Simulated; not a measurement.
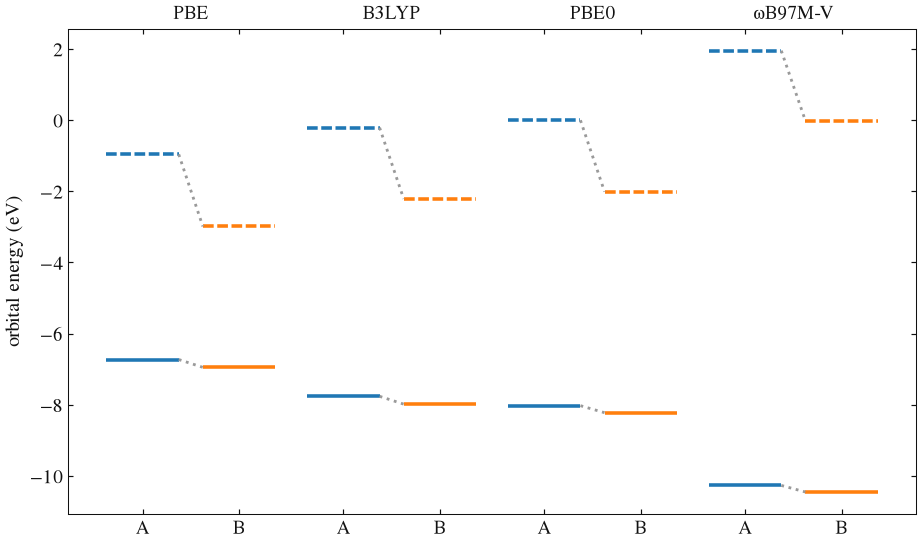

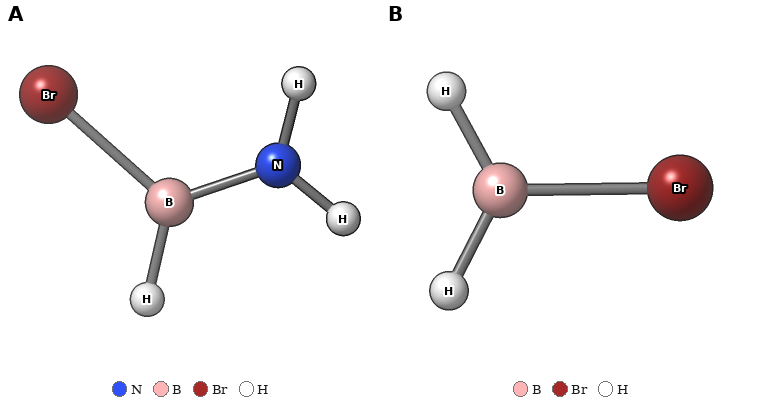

One change: A, BNH₃Br (SMILES NBBr), becomes B, BH₂Br (SMILES BBr). NH₂ on B is replaced by H. HOMO (solid) and LUMO (dashed) computed in def2-TZVPP at PBE0-D4/def2-TZVP geometries, both minima by their frequencies, gas phase. Empty levels above zero depend strongly on the basis.

### What does the change do to HOMO and LUMO?

PBE: the HOMO falls by 0.22 eV, the LUMO falls by 2.03 eV, and the separation goes from 5.77 to 3.96 eV. B3LYP: the HOMO falls by 0.22 eV, the LUMO falls by 2.00 eV, and the separation goes from 7.55 to 5.77 eV. PBE0: the HOMO falls by 0.20 eV, the LUMO falls by 2.01 eV, and the separation goes from 8.02 to 6.21 eV. ωB97M-V: the HOMO falls by 0.18 eV, the LUMO falls by 1.97 eV, and the separation goes from 12.22 to 10.44 eV.

### Do the functionals agree on the effect?

They agree on the direction for both levels; the HOMO shift lies between −0.22 and −0.18 eV and the LUMO shift between −2.03 and −1.97 eV, while the separations themselves differ by up to 6.5 eV between functionals.
